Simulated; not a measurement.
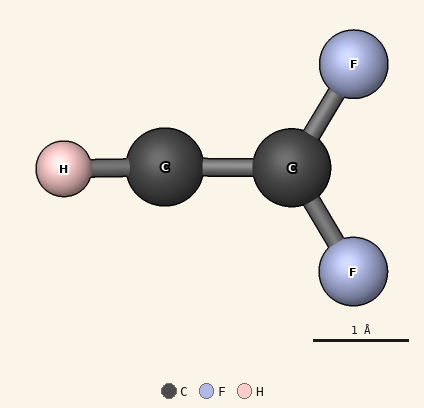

Fig. 1: The input geometry (ball-and-stick view, seen at a tilt).

# Run report: C2HF2 (charge +1), single-point calculation

The run: single-point calculation of C2HF2, charge +1. Method and program: B3LYP/def2-TZVPP, RKS.

The geometry was optimised with r2SCAN/def2-SVP.

**The input**
```yaml
crystal:
  periodic: [false, false, false]
  atoms:
    - {symbol: C, position_ang: [-0.298922, 0.781118, -0.076790]}
    - {symbol: C, position_ang: [0.131504, -0.475926, 0.089942]}
    - {symbol: F, position_ang: [1.060224, -0.737735, 0.919663]}
    - {symbol: F, position_ang: [-0.438699, -1.443103, -0.508666]}
    - {symbol: H, position_ang: [-0.404107, 1.801845, -0.465649]}
basis:
  gaussian:
    orbitals: def2-TZVPP
total_charge: 1
hamiltonian:
  xc: {name: B3LYP}
```

Run as:
```bash
dft run molecule.yaml --threads 1 --pin off --max-ram 3480MiB --events-out events.jsonl --progress --plain --runs-dir runs
```

**The program's output**
```
Functional definition: B3LYP
  name "B3LYP"
  parameter a0 = 0.2
  parameter ax = 0.72
  parameter ac = 0.81
  exchange = (1 - a0 - ax)*slater_x + ax*b88_x + a0*exact_x
  correlation = (1 - ac)*vwn_rpa_c + ac*lyp_c
731 factors; their error is unknown
mean field evaluation 1: about -7506.4873 eV, gradient 6.9e1 eV
mean field evaluation 2: about -7464.0274 eV, gradient 1.6e2 eV
mean field evaluation 4: about -7513.2550 eV, gradient 7.6e0 eV
mean field evaluation 8: about -7513.3827 eV, gradient 1.4e-1 eV
mean field evaluation 16: about -7513.3941 eV, gradient 1.1e-4 eV
mean field -7513.39405583 eV, -276.1121387902 hartree, gradient 1.2e-5 eV, S^2 0.000000; 0 other end points of the search recorded, 0 dependent functions left out
reference -7513.39422900 eV, -276.1121451543 hartree; 15, 15 occupied and 123, 123 virtual orbitals, 731 factors
Total energy: -7513.39422900 eV, -276.1121451543 hartree
```

**Summary**

| quantity | value |
| --- | --- |
| outcome | converged |
| total energy | −276.112145 hartree |
| basis functions | 138 |
| SCF solution under orbital rotations | stable |
| hardware | 1 thread of Arm Neoverse V1, 24 GiB of memory available, shared host |
| wall time | 2.5 s |
| peak memory | 0.19 GiB |
